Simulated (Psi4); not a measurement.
Geometry relaxation of SnNHF (part 1 of 3)

The run: geometry relaxation of SnNHF, multiplicity 2. Method and program: PBE0/def2-TZVP, UKS, dispersion D4 (Psi4 1.11).

The run did not end well.

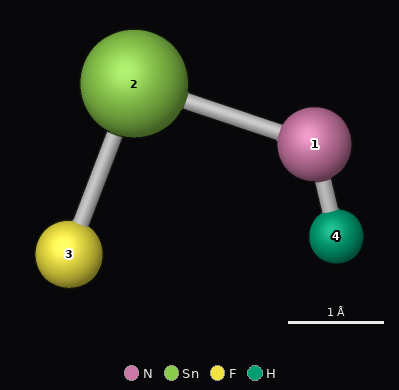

Fig. 1: The starting structure (ball-and-stick view, seen at a tilt; atoms are numbered from 1 in the order of the input). Sticks mark near contacts. Bond lengths as drawn: F–Sn 1.95 Å, H–N 1.01 Å and N–Sn 2.00 Å.

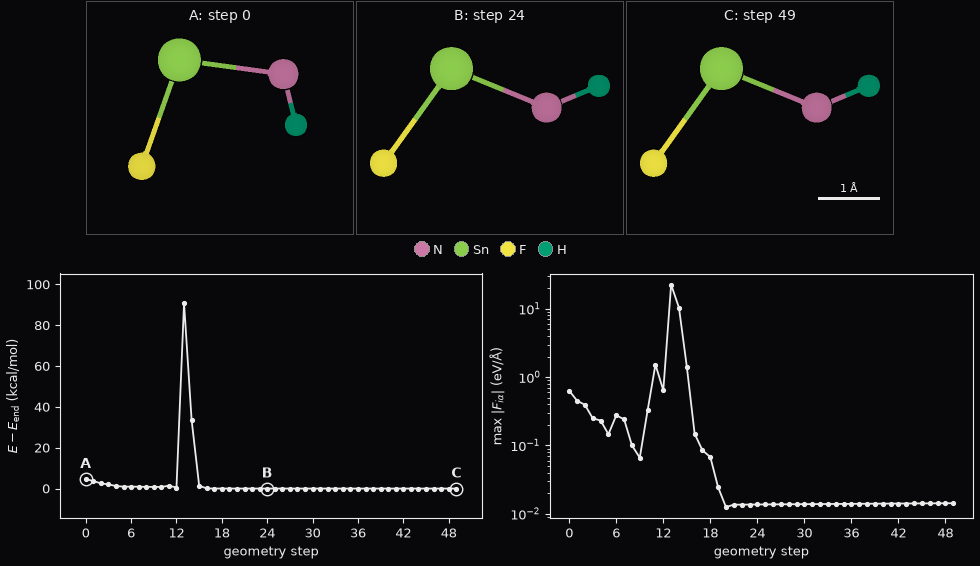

Fig. 2: Frames of the relaxation (ball-and-stick view, seen at a tilt) above the curves, on which the letters mark them (steps are counted from 0).

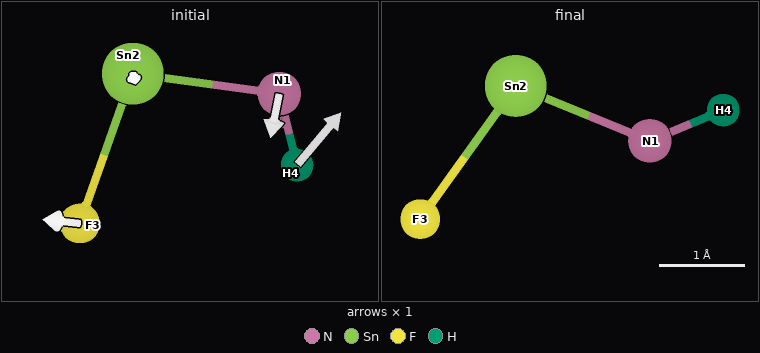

Fig. 3: Before (left) and after (right) the relaxation, at one scale (ball-and-stick view, seen at a tilt). The white arrows give the displacements, at true length. The relaxation stopped without meeting its thresholds, so the last structure isn't shown to be converged. The atom that moves furthest after the best rigid fit is H4 (0.85 Å). Largest moves by element: H 0.85 Å, N 0.59 Å, F 0.55 Å, Sn 0.20 Å. Among the contacts that change: N1–Sn2 2.003 → 1.981 Å, Sn2–F3 1.951 → 1.939 Å, N1–H4 1.010 → 1.016 Å. Among the angles that change: Sn2–N1–H4 121.8° → 139.3°, N1–Sn2–F3 92.0° → 99.6°. After 49 geometry steps the energy has fallen by 4.63 kcal/mol. Largest force component: 0.63 eV/Å at the start, 0.014 eV/Å at the end. (Atoms are counted from 1 in the order of the input.)

The input and output of the run follow.

### Input (run.py)
```python
import psi4

psi4.set_memory(1600000000)
psi4.set_num_threads(1)
psi4.core.set_output_file('psi4.out', False)

with open('fhnsn.xyz') as f:
    atoms = ''.join(f.readlines()[2:])
molecule = psi4.geometry('0 2\n' + atoms + 'symmetry c1')

psi4.set_options({
    'reference': 'uks',
    'geom_maxiter': 50,
})

e_tot = psi4.optimize('pbe0-d4/def2-TZVP')
print(f'pbe0-d4/def2-TZVP energy: {e_tot:.10f} Eh')
molecule.save_xyz_file('final.xyz', False)
```

### File fhnsn.xyz
```
4
FHNSn
N     -0.302900     0.495500    -0.393300
Sn     0.338900    -0.053700     1.423200
F      0.966900    -1.775900     0.754300
H     -0.206200    -0.108900    -1.196600
```

Launch command:
```bash
python run.py
```

### Output
```
gradient() will perform analytic gradient computation.

   => Loading Basis Set <=

    Name: DEF2-TZVP
    Role: ORBITAL
    Keyword: BASIS

    !!!  WARNING: ECP capability is in beta. Please check occupations closely.  !!!

   => PBE0-D4(BJ,EEQ)ATM: Empirical Dispersion <=

        a1 =       0.400856
        a2 =       5.029288
       alp =      16.000000
        s6 =       1.000000
        s8 =       1.200655
        s9 =       1.000000
        ga =       3.000000
        gc =       2.000000
        wf =       6.000000

         ---------------------------------------------------------
                                   SCF
                              UKS Reference
                        1 Threads,   1525 MiB Core
         ---------------------------------------------------------

  ==> Geometry <==

    Molecular point group: c1
    Full point group: C1

    Geometry (in Angstrom), charge = 0, multiplicity = 2:

       Center              X                  Y                   Z               Mass
    ------------   -----------------  -----------------  -----------------  -----------------
         N           -0.657357374241     0.712178029590    -1.551510607984    14.003074004430
         SN          -0.015557374241     0.162978029590     0.264989392016   119.902201630000
         F            0.612442625759    -1.559221970410    -0.403910607984    18.998403162730
         H           -0.560657374241     0.107778029590    -2.354810607984     1.007825032230

  Running in c1 symmetry.

  Rotational constants: A =      0.32274  B =      0.24576  C =      0.13952 [cm^-1]
  Rotational constants: A =   9675.64644  B =   7367.74095  C =   4182.71643 [MHz]
  Nuclear repulsion =  115.801689907357300

  Charge       = 0
  Multiplicity = 2
  Electrons    = 39
  Nalpha       = 20
  Nbeta        = 19

  ==> Algorithm <==

  SCF Algorithm Type is DF.
  DIIS enabled.
  MOM disabled.
  Fractional occupation disabled.
  Guess Type is SAD.
  Energy threshold   = 1.00e-08
  Density threshold  = 1.00e-08
  Integral threshold = 1.00e-12

  ==> Primary Basis <==

  Basis Set: DEF2-TZVP
    Blend: DEF2-TZVP
    Number of shells: 42
    Number of basis functions: 118
    Number of Cartesian functions: 137
    Spherical Harmonics?: true
    Max angular momentum: 3

  Core potential: DEF2-TZVP
    Number of shells: 4
    Number of ECP primitives: 18
    Number of ECP core electrons: 28
    Max angular momentum: 3

  ==> DFT Potential <==

   => LibXC <=

    Version 7.1.2

   => Composite Functional: PBE0-D4BJEEQATM <=

    PBE0-d4bjeeqatm Hyb-GGA Exchange-Correlation Functional

    Deriv               =              1
    GGA                 =           TRUE
    Meta                =          FALSE

    Exchange Hybrid     =           TRUE
    MP2 Hybrid          =          FALSE

   => Exchange Functionals <=

    0.7500   Perdew, Burke & Ernzerhof

   => Exact (HF) Exchange <=

    0.2500               HF

   => Correlation Functionals <=

    1.0000   Perdew, Burke & Ernzerhof

   => LibXC Density Thresholds  <==

    XC_HYB_GGA_XC_PBEH:  1.00E-15

   => Molecular Quadrature <=

    Radial Scheme          =       TREUTLER
    Pruning Scheme         =           NONE
    Nuclear Scheme         =       TREUTLER

    Blocking Scheme        =         OCTREE
    BS radius alpha        =              1
    Pruning alpha          =              1
    Radial Points          =             75
    Spherical Points       =            302
    Total Points           =          87517
    Total Blocks           =            714
    Max Points             =            255
    Max Functions          =            116
    Weights Tolerance      =       1.00E-15

   => Loading Basis Set <=

    Name: (DEF2-TZVP AUX)
    Role: JKFIT
    Keyword: DF_BASIS_SCF

  ==> Integral Setup <==

  DFHelper Memory: AOs need 0.045 GiB; user supplied 0.883 GiB.
  SCF_SUBTYPE=INCORE selected. In-core MEM_DF algorithm will be used.
  Using in-core AOs.

  ==> MemDFJK: Density-Fitted J/K Matrices <==

    J tasked:                   Yes
    K tasked:                   Yes
    wK tasked:                   No
    Memory [MiB]:               904
    Algorithm:                 Core
    Schwarz Cutoff:           1E-12
    Mask sparsity (%):       1.1204
    Fitting Condition:        1E-10

   => Auxiliary Basis Set <=

  Basis Set: (DEF2-TZVP AUX)
    Blend: DEF2-UNIVERSAL-JKFIT
    Number of shells: 102
    Number of basis functions: 390
    Number of Cartesian functions: 515
    Spherical Harmonics?: true
    Max angular momentum: 5

  Cached 100.0% of DFT collocation blocks in 0.235 [GiB].

  Minimum eigenvalue in the overlap matrix is 2.4733894327E-03.
  Reciprocal condition number of the overlap matrix is 4.6521953774E-04.
    Using symmetric orthogonalization.

  ==> Pre-Iterations <==

  SCF Guess: Superposition of Atomic Densities via on-the-fly atomic UHF (no occupation information).

 WARNING: Atomic UHF is not converging! Try casting from a smaller basis or call Rob at CCMST.
   -------------------------
    Irrep   Nso     Nmo
   -------------------------
     A        118     118
   -------------------------
    Total     118     118
   -------------------------

  ==> Iterations <==

                           Total Energy        Delta E     RMS |[F,P]|

   @DF-UKS iter SAD:  -367.60710132726621   -3.67607e+02   0.00000e+00
   @DF-UKS iter   1:  -368.78860736947314   -1.18151e+00   9.48943e-03 ADIIS/DIIS
   @DF-UKS iter   2:  -364.89975202671400    3.88886e+00   1.89747e-02 ADIIS/DIIS
   @DF-UKS iter   3:  -369.11866606476639   -4.21891e+00   5.39380e-03 ADIIS/DIIS
   @DF-UKS iter   4:  -369.26756700024617   -1.48901e-01   4.22931e-03 ADIIS/DIIS
   @DF-UKS iter   5:  -369.36648565172914   -9.89187e-02   1.37666e-03 ADIIS/DIIS
   @DF-UKS iter   6:  -369.37092490362710   -4.43925e-03   1.12149e-03 ADIIS/DIIS
   @DF-UKS iter   7:  -369.38086756251460   -9.94266e-03   4.30241e-04 ADIIS/DIIS
   @DF-UKS iter   8:  -369.38279011720414   -1.92255e-03   9.60272e-05 DIIS
   @DF-UKS iter   9:  -369.38291215341110   -1.22036e-04   2.90912e-05 DIIS
   @DF-UKS iter  10:  -369.38294698656881   -3.48332e-05   1.70699e-05 DIIS
   @DF-UKS iter  11:  -369.38295616467474   -9.17811e-06   9.53004e-06 DIIS
   @DF-UKS iter  12:  -369.38295698674256   -8.22068e-07   4.44526e-06 DIIS
   @DF-UKS iter  13:  -369.38295719053252   -2.03790e-07   6.24728e-07 DIIS
   @DF-UKS iter  14:  -369.38295720058488   -1.00524e-08   2.42421e-07 DIIS
   @DF-UKS iter  15:  -369.38295720338209   -2.79721e-09   1.60826e-07 DIIS
   @DF-UKS iter  16:  -369.38295720508233   -1.70024e-09   1.13923e-07 DIIS
   @DF-UKS iter  17:  -369.38295720610125   -1.01892e-09   1.00928e-07 DIIS
   @DF-UKS iter  18:  -369.38295720707526   -9.74012e-10   9.87644e-08 DIIS
   @DF-UKS iter  19:  -369.38295720758742   -5.12159e-10   9.90549e-08 DIIS
   @DF-UKS iter  20:  -369.38295720691337    6.74049e-10   9.85214e-08 DIIS
   @DF-UKS iter  21:  -369.38295719944574    7.46763e-09   9.03630e-08 DIIS
   @DF-UKS iter  22:  -369.38295717973841    1.97073e-08   6.25024e-08 DIIS
   @DF-UKS iter  23:  -369.38295717142074    8.31767e-09   3.22587e-08 DIIS
   @DF-UKS iter  24:  -369.38295717082565    5.95094e-10   1.66604e-08 DIIS
   @DF-UKS iter  25:  -369.38295717070400    1.21645e-10   4.98563e-09 DIIS
  Energy and wave function converged.

  ==> Post-Iterations <==

   Electrons on quadrature grid:
      Nalpha   =   19.9999955489 ; deviation = -4.451e-06
      Nbeta    =   18.9999955905 ; deviation = -4.409e-06
      Ntotal   =   38.9999911394 ; deviation = -8.861e-06

   @Spin Contamination Metric:   1.101119620E-02
   @S^2 Expected:                7.500000000E-01
   @S^2 Observed:                7.610111962E-01
   @S   Expected:                5.000000000E-01
   @S   Observed:                5.000000000E-01

    Orbital Energies [Eh]
    ---------------------

    Alpha Occupied:

       1A    -24.707157     2A    -14.409781     3A     -5.163471
       4A     -3.499385     5A     -3.494244     6A     -3.492433
       7A     -1.156277     8A     -1.067353     9A     -1.060669
      10A     -1.058944    11A     -1.055237    12A     -1.043545
      13A     -0.840889    14A     -0.516648    15A     -0.433214
      16A     -0.398824    17A     -0.391533    18A     -0.356048
      19A     -0.300363    20A     -0.291599

    Alpha Virtual:

      21A     -0.077968    22A     -0.019245    23A      0.015515
      24A      0.094812    25A      0.108504    26A      0.128960
      27A      0.144592    28A      0.211664    29A      0.214316
      30A      0.225767    31A      0.233255    32A      0.256668
      33A      0.300375    34A      0.376194    35A      0.417979
      36A      0.456354    37A      0.519436    38A      0.528802
      39A      0.618649    40A      0.661678    41A      0.663356
      42A      0.686087    43A      0.695297    44A      0.697588
      45A      0.730120    46A      0.742011    47A      0.783110
      48A      0.815717    49A      0.817900    50A      0.959270
      51A      0.990126    52A      1.015795    53A      1.039758
      54A      1.085811    55A      1.103538    56A      1.103974
      57A      1.127946    58A      1.194100    59A      1.251824
      60A      1.386558    61A      1.410880    62A      1.583477
      63A      1.927686    64A      1.964742    65A      1.990211
      66A      2.010429    67A      2.012265    68A      2.103924
      69A      2.147200    70A      2.161614    71A      2.203166
      72A      2.245639    73A      2.309689    74A      2.319209
      75A      2.341665    76A      2.411047    77A      2.429340
      78A      2.485304    79A      2.555841    80A      2.594756
      81A      2.688099    82A      3.067090    83A      3.276735
      84A      3.285715    85A      3.318452    86A      3.605855
      87A      3.875636    88A      3.884301    89A      3.949844
      90A      3.989107    91A      4.064518    92A      4.258724
      93A      4.298690    94A      4.531834    95A      4.614071
      96A      4.687944    97A      4.817291    98A      5.000572
      99A      5.513340   100A      6.932230   101A      6.936034
     102A      6.938499   103A      6.938578   104A      6.943055
     105A      6.950913   106A      6.965105   107A      8.347127
     108A      8.355027   109A      8.474386   110A      8.503135
     111A      8.729893   112A     31.569860   113A     36.196910
     114A     36.765039   115A     36.918291   116A     37.073767
     117A     56.932152   118A    113.568332

    Beta Occupied:

       1A    -24.706036     2A    -14.390135     3A     -5.163036
       4A     -3.499649     5A     -3.493930     6A     -3.491087
       7A     -1.154034     8A     -1.064783     9A     -1.060961
      10A     -1.058540    11A     -1.054152    12A     -1.042060
      13A     -0.785032    14A     -0.505780    15A     -0.421326
      16A     -0.391149    17A     -0.385800    18A     -0.303741
      19A     -0.267153

    Beta Virtual:

      20A     -0.143450    21A     -0.075284    22A     -0.014980
      23A      0.026988    24A      0.100065    25A      0.107187
      26A      0.131479    27A      0.152415    28A      0.214105
      29A      0.218120    30A      0.229156    31A      0.234724
      32A      0.269026    33A      0.314331    34A      0.408318
      35A      0.428379    36A      0.475111    37A      0.529501
      38A      0.540501    39A      0.620542    40A      0.661234
      41A      0.668121    42A      0.687936    43A      0.695076
      44A      0.701229    45A      0.738170    46A      0.750224
      47A      0.795569    48A      0.817080    49A      0.818546
      50A      0.964811    51A      0.995968    52A      1.018311
      53A      1.057213    54A      1.089569    55A      1.106693
      56A      1.109471    57A      1.140717    58A      1.204089
      59A      1.283840    60A      1.405384    61A      1.436635
      62A      1.614050    63A      1.931460    64A      1.982879
      65A      2.011820    66A      2.014800    67A      2.026949
      68A      2.134849    69A      2.154142    70A      2.172043
      71A      2.228603    72A      2.248794    73A      2.309838
      74A      2.320582    75A      2.343240    76A      2.426680
      77A      2.429491    78A      2.494471    79A      2.567940
      80A      2.601182    81A      2.703705    82A      3.076725
      83A      3.281408    84A      3.286114    85A      3.323837
      86A      3.608230    87A      3.933165    88A      3.939799
      89A      3.994036    90A      4.009573    91A      4.103095
      92A      4.271773    93A      4.344393    94A      4.582466
      95A      4.691047    96A      4.731340    97A      4.872352
      98A      5.065719    99A      5.535667   100A      6.933961
     101A      6.938067   102A      6.939707   103A      6.940425
     104A      6.943617   105A      6.953329   106A      6.966730
     107A      8.350247   108A      8.358069   109A      8.475171
     110A      8.507187   111A      8.731912   112A     31.589909
     113A     36.197357   114A     36.764702   115A     36.918562
     116A     37.074762   117A     56.933125   118A    113.568530

    Final Occupation by Irrep:
              A
    DOCC [    19 ]
    SOCC [     1 ]
    NA   [    20 ]
    NB   [    19 ]

  @DF-UKS Final Energy:  -369.38295717070400

   => Energetics <=

    Nuclear Repulsion Energy =            115.8016899073573001
    One-Electron Energy =                -822.2566542076892802
    Two-Electron Energy =                 364.2013343241112580
    DFT Exchange-Correlation Energy =     -27.1271928508399611
    Empirical Dispersion Energy =          -0.0021343436433207
    VV10 Nonlocal Energy =                  0.0000000000000000
    Total Energy =                       -369.3829571707040031

  UHF NO Occupations:
  HONO-2 :   18  A 1.9988219
  HONO-1 :   19  A 1.9966406
  HONO-0 :   20  A 1.0000000
  LUNO+0 :   21  A 0.0033594
  LUNO+1 :   22  A 0.0011781
  LUNO+2 :   23  A 0.0006645
  LUNO+3 :   24  A 0.0002732

Computation Completed

Properties will be evaluated at   0.000000,   0.000000,   0.000000 [a0]

Properties computed using the SCF density matrix

 Multipole Moments:

 ------------------------------------------------------------------------------------
     Multipole            Electronic (a.u.)      Nuclear  (a.u.)        Total (a.u.)
 ------------------------------------------------------------------------------------

 L = 1.  Multiply by 2.5417464519 to convert [e a0] to [Debye]
 Dipole X            :         -0.1789856            0.0142909           -0.1646948
 Dipole Y            :         10.7320286          -10.1184570            0.6135716
 Dipole Z            :         21.3358996          -20.8263196            0.5095800
 Magnitude           :                                                    0.8144116

 ------------------------------------------------------------------------------------

	total time  =         11 seconds =       0.18 minutes

         ------------------------------------------------------------
                                   SCF GRAD
         ------------------------------------------------------------
```

Timing: the Psi4 run behind this (4 atoms in its input) lasted 4.8 min of wall time on one thread of Intel Xeon 6975P-C (Granite Rapids). The host was shared with other jobs.
